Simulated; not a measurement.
# Run report: Ti5Ge3, single-point calculation

The run: single-point calculation of Ti5Ge3 (16 atoms in the cell). Method and program: DFT, PBE, dispersion d4, plane waves, PAW, no spin polarisation.

The structure was made by swapping elements on the sites of another compound; it need not be a known phase. Figures and captions count atoms from 1; the log counts them from 0 in places.

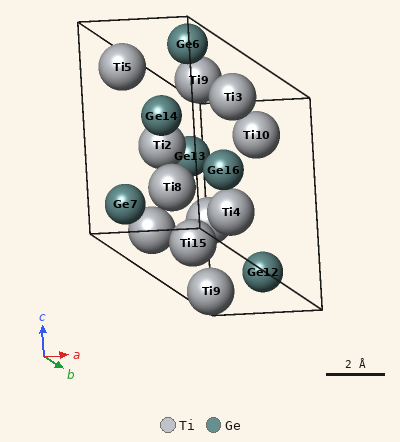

Figure 1. The input geometry (spheres-only view of the cell of the calculation, set on other vectors, seen at an oblique angle; atoms are numbered from 1 in the order of the input). An atom can appear more than once, as a periodic image.

Results in brief

- outcome: converged
- space group (tolerance 0.01 Å): P1 (1)
- electrons treated: 204
- free energy: −50777.8391 eV
- Fermi energy: 13.275 eV
- gap on the k-point mesh: none (metallic)
- pressure: −2.65 GPa
- largest force (length of the vector): 0.040 eV/Å
- hardware: 4 threads of Intel Xeon @ 2.70GHz, 189 GiB of memory available, shared host
- wall time: 93 s (CPU time 6 min)
- peak memory: 2.7 GiB

Notes

Settings chosen away from the usual ones: hamiltonian.dispersion set to d4.

The input
```yaml
crystal:
  lattice:
    - [7.398482, -0.670552, 0.274536]
    - [-4.281798, 7.398101, -0.58281]
    - [0.18916, -0.3531, 5.212303]
  atoms:
    - { symbol: Ti, position: [0.2743305625, 0.4725775944, 0.0592966703] }
    - { symbol: Ti, position: [0.7989797377, 0.3378208074, 0.3398344199] }
    - { symbol: Ti, position: [0.6253557665, 0.4036801316, 0.9348734758] }
    - { symbol: Ti, position: [0.3447888626, 0.7067597121, 0.5345134833] }
    - { symbol: Ti, position: [0.2640408892, 0.0726244357, 0.3022561713] }
    - { symbol: Ge, position: [0.2100214353, 0.1383989956, 0.8375877945] }
    - { symbol: Ge, position: [0.9313253247, 0.1076385733, 0.2191966145] }
    - { symbol: Ti, position: [0.8382096604, 0.0634365104, 0.7011477292] }
    - { symbol: Ti, position: [0.7201964195, 0.7173578576, 0.2981454443] }
    - { symbol: Ti, position: [0.0258882559, 0.7715825959, 0.737404306] }
    - { symbol: Ti, position: [0.507792637, 0.9239629738, 0.1045152284] }
    - { symbol: Ge, position: [0.6305854591, 0.6996071998, 0.8010763169] }
    - { symbol: Ge, position: [0.0639900783, 0.691979657, 0.2088631902] }
    - { symbol: Ge, position: [0.4960274776, 0.0618675578, 0.6448723803] }
    - { symbol: Ti, position: [0.2901218812, 0.3818360707, 0.5218863379] }
    - { symbol: Ge, position: [0.9889751708, 0.4410871286, 0.7733594659] }
basis:
  ecutwfc: 420
kpoints:
  mp_grid: { grid: [5, 6, 7] }
hamiltonian:
  xc: pbe
  dispersion: d4
scf:
  occupations: { method: gaussian, width: 0.1 }
output:
  forces: true
  eigenvalues: true
  stress: true
```

Launch command:
```bash
dft run input.yaml --threads 4 --pin off --max-ram 9216MiB --backend cpu --events-out ev --progress --plain --runs-dir out
```

Output
```
Engine: dft, x86_64-unknown-linux-gnu
Pseudopotentials: kind: paw
Pseudopotential: Ti, paw, valence charge 12, recommended cutoff 420 eV (normal), Ti.paw
Pseudopotential: Ge, paw, valence charge 14, recommended cutoff 420 eV (normal), Ge.paw
Functional definition: PBE
  parameter kappa = 0.804
  parameter beta = 0.06672455060314922
  exchange = pbe_x(kappa = kappa, mu = beta*pi^2/3)
  correlation = pbe_c(beta = beta)
Crystal: 16 atoms, lattice volume = 268.911 Å³
Basis set: ecut = 420 eV, 5277 PW (Γ), exchange–correlation on 100×120×72 points (8 copies of the dense FFT grid, shifted against one another)
Bands: 123, of which v1, the nominal top of the filled ones, is band 102 counted from 1 (101 counted from 0)
Symmetry: 1 space group operations
Space group: P1 (ITA 1), of the structure as read, at distance tolerance 6.5e-5 Å
k-points: 106 of 210 (time reversal used)
Non-local potential: Ti, projectors of the file, l = 0: 3, l = 1: 2, l = 2: 3, l = 3: 1
Non-local potential: Ge, projectors of the file, l = 0: 2, l = 1: 2, l = 2: 3, l = 3: 1
PAW form: soft (Blöchl's): semilocal exchange-correlation on the pseudo side does not see the compensation charge
PAW one-centre angular grid: Ti, 590 points (default); XC on 64 Gauss nodes
PAW one-centre angular grid: Ge, 590 points (default); XC on 64 Gauss nodes
Initial density: superposition of atomic densities (neutral atoms: chi_scale 0, normalization atom), corrected by the library's trained network
Initial wavefunctions: pseudopotential atomic-orbital guess
Functional: x = pbe(κ = 0.804, μ = 0.2195149727645171), c = pbe(β = 0.06672455060314922)
SCF iter   1: F=—  HF=-50777.859670 eV  |F-HF|=—  |Δ(HF+E_count)|=         —  Δρ=7.09e-3  dr2=2.46e-1  ethr=1.77e-3  ⟨swp⟩=5.2  Hψ=50321  notcnv=0
preconditioner: auto → Kerker (q_TF=auto, 2.606 Å⁻¹)  [metal: Δε(μ)=0.003 eV  Ē_g=14.590 eV  σ=0.100 eV  W_gap=0.02  n_scr=74 (ndim 8)  ℏωp=25.2 eV  f_vac=0.000  D(μ)=11.92/eV (n_scr^D=100)]
SCF iter   2: F=—  HF=-50777.844140 eV  |F-HF|=—  |Δ(HF+E_count)|=   1.55e-2  Δρ=3.56e-3  dr2=6.15e-2  ethr=1.20e-4  ⟨swp⟩=1.0  Hψ=15052  notcnv=0
SCF iter   3: F=—  HF=-50777.839265 eV  |F-HF|=—  |Δ(HF+E_count)|=   4.87e-3  Δρ=7.18e-4  dr2=2.46e-3  ethr=3.02e-5  ⟨swp⟩=2.0  Hψ=13213  notcnv=0
SCF iter   4: F=—  HF=-50777.838972 eV  |F-HF|=—  |Δ(HF+E_count)|=   2.93e-4  Δρ=2.48e-4  dr2=2.02e-4  ethr=1.21e-6  ⟨swp⟩=2.0  Hψ=15071  notcnv=0
SCF iter   5: F=—  HF=-50777.838923 eV  |F-HF|=—  |Δ(HF+E_count)|=   4.89e-5  Δρ=8.44e-5  dr2=2.50e-5  ethr=9.92e-8  ⟨swp⟩=2.0  Hψ=18789  notcnv=0
SCF iter   6: F=—  HF=-50777.839127 eV  |F-HF|=—  |Δ(HF+E_count)|=   2.04e-4  Δρ=3.82e-5  dr2=4.79e-6  ethr=1.23e-8  ⟨swp⟩=2.0  Hψ=18860  notcnv=0
SCF iter   7: F=—  HF=-50777.839125 eV  |F-HF|=—  |Δ(HF+E_count)|=   1.91e-6  Δρ=1.39e-5  dr2=8.73e-7  ethr=2.35e-9  ⟨swp⟩=2.0  Hψ=18517  notcnv=0
SCF iter   8: F=-50777.839125 eV  HF=-50777.839125 eV  |F-HF|=4.51e-8  |Δ(HF+E_count)|=   1.13e-7  Δρ=4.73e-6  dr2=9.31e-8  ethr=4.90e-11  ⟨swp⟩=7.3  Hψ=51325  notcnv=0
SCF 1 converged in 8 iterations: F = -50777.839125 eV  dr2 = 9.31e-8
  greatest PAW one-centre occupation: 0.999 electrons in one spin orbital (limit 2), on the Ti atom at site 8 (counted from 0), in its partial waves of l = 0
```

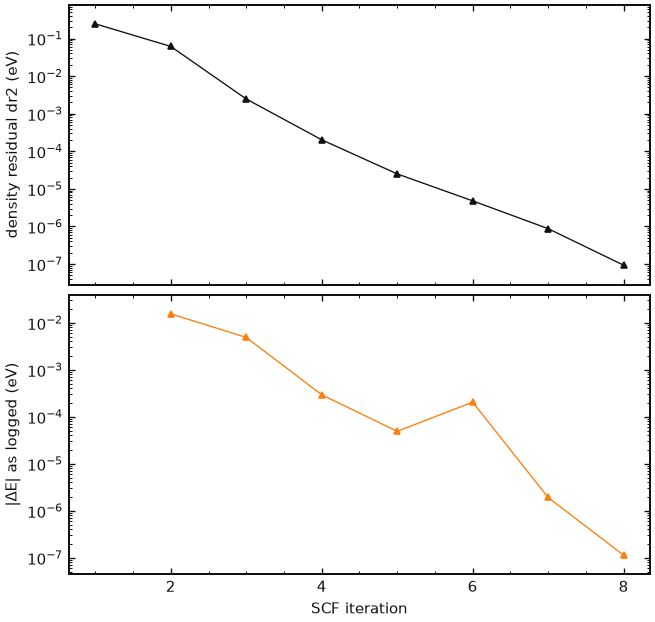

Figure 2. Convergence of the self-consistent field: density residual dr2 and size of the energy change against the SCF iteration. The residual falls at every step.

```
SCF converged after 8 iterations
Free energy (F): -50777.839125 eV
Harris-Foulkes:  -50777.839125 eV  (|F-HF|=4.51e-8)
Internal energy: -50777.777328 eV  (E = F + TS)
E sigma→0 (E₀):  -50777.808226 eV
Entropy (-TS):   -0.061797 eV (-3.862 meV/atom)
Fermi energy:    13.275480 eV
--- Per-component energies (eV) ---
  E_band       = -2059.807861
  E_kinetic    = 3403.952259
  E_local      = -20983.249410  (includes V_loc(G=0)·N_el)
  E_nonlocal   = 2597.262284
  E_hartree    = 9065.917008
  E_xc         = -1436.450179
  E_vxc        = -1618.734858  (∫ρ·V_xc dr)
  E_paw        = -22598.074930  (= ΣΔE_a)
  E_vpaw       = -3590.861730  (= ΣTr[D̂ρ^β])
  E_aug_tail   = 0.003106  (compensation charges beyond the density's cutoff)
  E_ewald      = -20822.587514
  E_disp       = -4.549952  (pairwise vdW)
  E_smearing   = -0.061797  (= −TS)
  E_closure    = 0.000000  (closes the sum)
  Σ components = -50777.839125   (vs F -50777.839125, Δ=0.00e0)
--- Forces (eV/Å), atoms counted from 1 ---
  atom   1  Ti     0.01512941     0.00839872     0.01363554
  atom   2  Ti    -0.00630050     0.00780672    -0.02154413
  atom   3  Ti    -0.01240424    -0.02329715    -0.00243558
  atom   4  Ti    -0.01957103     0.01806108     0.00136150
  atom   5  Ti     0.01849093     0.00985282     0.01434136
  atom   6  Ge    -0.00277660     0.01055554    -0.00501936
  atom   7  Ge     0.00022662    -0.01061839    -0.00184892
  atom   8  Ti    -0.01038010    -0.00421376     0.01063487
  atom   9  Ti     0.00109397    -0.01507836    -0.00844634
  atom  10  Ti     0.03897495    -0.00750616    -0.00180231
  atom  11  Ti    -0.02161288     0.00016765    -0.00187567
  atom  12  Ge     0.00254588     0.00306373    -0.01046166
  atom  13  Ge    -0.00218698     0.01246197     0.01414593
  atom  14  Ge     0.00657151    -0.00571739     0.00950445
  atom  15  Ti    -0.00512957    -0.00156308    -0.02188015
  atom  16  Ge    -0.00266803    -0.00242083     0.01166751
  max |Σ_I F_I| component: 4.69e-5 eV/Å
--- Stress (GPa, compression-positive) ---
       -2.650059       0.042572      -0.069680
        0.042572      -2.616043       0.002512
       -0.069680       0.002513      -2.675393
  P = ⅓ Tr σ = -2.6472 GPa (-26.472 kbar)
--- Band table (eV; the first three rows and the last of 106) ---
  k-point 0: bands = ["-43.6617", "-43.5907", "-43.5842", "-43.5514", "-43.5376", "-43.5119", "-43.4960", "-43.4018", "-43.2184", "-43.1213", "-20.0280", "-19.9887", "-19.9812", "-19.9580", "-19.9506", "-19.9478", "-19.9428", "-19.9338", "-19.9177", "-19.8970", "-19.8806", "-19.8673", "-19.8497", "-19.8465", "-19.8272", "-19.8114", "-19.8038", "-19.7685", "-19.7502", "-19.7241", "-19.7099", "-19.6671", "-19.6531", "-19.6183", "-19.5778", "-19.5250", "-19.4510", "-19.3486", "-19.3007", "-19.1616", "-10.9311", "-10.8890", "-10.8722", "-10.8712", "-10.8398", "-10.8368", "-10.8318", "-10.8259", "-10.8195", "-10.8155", "-10.7968", "-10.7916", "-10.7841", "-10.7729", "-10.7680", "-10.7655", "-10.7606", "-10.7574", "-10.7493", "-10.7450", "-10.7427", "-10.7369", "-10.7314", "-10.7268", "-10.7131", "-10.5326", "-10.5288", "-10.5257", "-10.5054", "-10.5025", "2.3042", "3.7641", "4.3333", "4.7464", "5.2620", "5.6396", "8.5714", "8.9339", "9.3509", "9.6278", "10.0697", "10.3344", "10.4244", "10.6372", "10.7469", "10.7931", "11.0498", "11.2338", "11.3935", "11.4862", "11.5994", "11.9546", "12.0449", "12.1939", "12.3433", "12.4408", "12.5554", "12.6728", "12.7404", "12.8760", "12.8891", "13.1597", "13.2430", "13.4241", "13.5039", "13.7553", "14.1541", "14.2071", "14.3459", "14.4413", "14.5047", "14.5850", "14.6591", "14.7644", "14.8782", "14.9495", "14.9655", "15.0168", "15.1142", "15.1517", "15.3209", "15.3736", "15.4813"]
  k-point 1: bands = ["-43.6616", "-43.5904", "-43.5841", "-43.5519", "-43.5375", "-43.5120", "-43.4960", "-43.4002", "-43.2201", "-43.1214", "-20.0278", "-19.9942", "-19.9806", "-19.9601", "-19.9539", "-19.9487", "-19.9383", "-19.9293", "-19.9148", "-19.8982", "-19.8724", "-19.8658", "-19.8486", "-19.8429", "-19.8251", "-19.8146", "-19.7982", "-19.7704", "-19.7471", "-19.7268", "-19.7087", "-19.6672", "-19.6526", "-19.6185", "-19.5787", "-19.5252", "-19.4509", "-19.3598", "-19.3104", "-19.1609", "-10.9308", "-10.8890", "-10.8728", "-10.8712", "-10.8396", "-10.8368", "-10.8317", "-10.8262", "-10.8191", "-10.8153", "-10.7968", "-10.7912", "-10.7843", "-10.7728", "-10.7679", "-10.7654", "-10.7601", "-10.7573", "-10.7495", "-10.7452", "-10.7429", "-10.7366", "-10.7314", "-10.7269", "-10.7132", "-10.5326", "-10.5283", "-10.5256", "-10.5056", "-10.5021", "2.3973", "3.7924", "4.3410", "4.7532", "5.1932", "5.7175", "8.6299", "8.7469", "9.1712", "9.5979", "9.9371", "10.1395", "10.4126", "10.5584", "10.7427", "10.8862", "11.0030", "11.2527", "11.3752", "11.6000", "11.6745", "11.9508", "12.0105", "12.2489", "12.3730", "12.4449", "12.6317", "12.7099", "12.7574", "12.8773", "12.9170", "13.1214", "13.2729", "13.4650", "13.5286", "13.7320", "13.9969", "14.1302", "14.3304", "14.4188", "14.5264", "14.6081", "14.6831", "14.7294", "14.7872", "14.9195", "14.9968", "15.0552", "15.1234", "15.2518", "15.3604", "15.4205", "15.4586"]
  k-point 2: bands = ["-43.6612", "-43.5898", "-43.5839", "-43.5528", "-43.5374", "-43.5120", "-43.4959", "-43.3965", "-43.2241", "-43.1215", "-20.0287", "-20.0031", "-19.9803", "-19.9614", "-19.9566", "-19.9464", "-19.9401", "-19.9272", "-19.9061", "-19.8937", "-19.8768", "-19.8572", "-19.8443", "-19.8275", "-19.8176", "-19.8124", "-19.7896", "-19.7723", "-19.7416", "-19.7323", "-19.7068", "-19.6650", "-19.6509", "-19.6189", "-19.5770", "-19.5258", "-19.4543", "-19.4018", "-19.3209", "-19.1597", "-10.9301", "-10.8890", "-10.8741", "-10.8710", "-10.8390", "-10.8369", "-10.8314", "-10.8267", "-10.8186", "-10.8146", "-10.7968", "-10.7905", "-10.7845", "-10.7728", "-10.7678", "-10.7652", "-10.7589", "-10.7570", "-10.7499", "-10.7458", "-10.7433", "-10.7361", "-10.7313", "-10.7272", "-10.7132", "-10.5325", "-10.5273", "-10.5252", "-10.5059", "-10.5015", "2.6541", "3.8580", "4.2639", "4.7038", "5.2078", "5.8352", "8.5068", "8.6997", "8.9410", "9.4302", "9.6231", "9.8457", "10.1185", "10.6031", "10.6844", "10.7666", "11.1281", "11.2482", "11.4701", "11.5739", "11.8260", "11.8925", "12.0618", "12.3333", "12.4097", "12.5283", "12.6181", "12.7750", "12.8397", "12.8807", "12.9834", "13.1153", "13.3647", "13.4206", "13.6138", "13.6681", "13.8945", "14.0868", "14.2452", "14.3884", "14.5002", "14.6194", "14.6521", "14.7171", "14.7948", "14.9464", "15.0420", "15.0959", "15.1656", "15.2302", "15.3950", "15.4424", "15.4777"]
  k-point 105: bands = ["-43.6615", "-43.5897", "-43.5844", "-43.5521", "-43.5378", "-43.5121", "-43.4958", "-43.4001", "-43.2201", "-43.1214", "-20.0267", "-19.9972", "-19.9874", "-19.9609", "-19.9521", "-19.9485", "-19.9375", "-19.9264", "-19.9135", "-19.9007", "-19.8814", "-19.8622", "-19.8503", "-19.8434", "-19.8245", "-19.7972", "-19.7892", "-19.7655", "-19.7449", "-19.7309", "-19.7158", "-19.6723", "-19.6547", "-19.6186", "-19.5841", "-19.5224", "-19.4499", "-19.3598", "-19.3111", "-19.1618", "-10.9284", "-10.8908", "-10.8759", "-10.8712", "-10.8375", "-10.8366", "-10.8315", "-10.8259", "-10.8194", "-10.8150", "-10.7971", "-10.7913", "-10.7842", "-10.7722", "-10.7686", "-10.7656", "-10.7601", "-10.7571", "-10.7495", "-10.7452", "-10.7429", "-10.7365", "-10.7312", "-10.7268", "-10.7131", "-10.5325", "-10.5283", "-10.5256", "-10.5056", "-10.5021", "2.7810", "3.3434", "4.0743", "4.6364", "5.3703", "5.9743", "8.5176", "8.9124", "9.3199", "9.4263", "9.8779", "10.1805", "10.3722", "10.5243", "10.7455", "10.8888", "11.1278", "11.1883", "11.4312", "11.5059", "11.7953", "11.9882", "12.0773", "12.2270", "12.3896", "12.5466", "12.6617", "12.7571", "12.8434", "12.9281", "13.0076", "13.1444", "13.3238", "13.4602", "13.6343", "13.6460", "13.9813", "14.0895", "14.2068", "14.3171", "14.3765", "14.5208", "14.5838", "14.6998", "14.7742", "14.8709", "14.9720", "15.1295", "15.1812", "15.2500", "15.3324", "15.3817", "15.4614"]
```

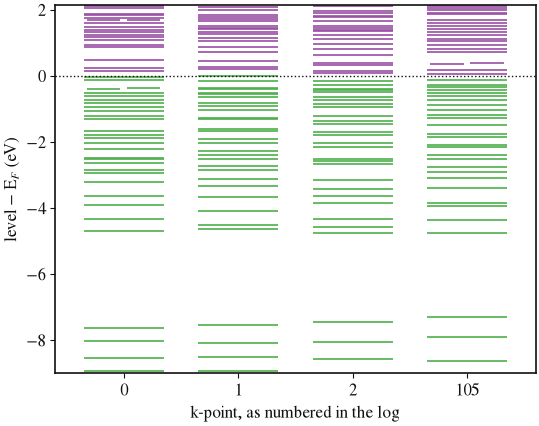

Figure 3. Kohn–Sham levels near the Fermi level (dotted) at the few k-points that the log prints; levels within 0.02 eV of each other stand side by side. The system is metallic on the full mesh.
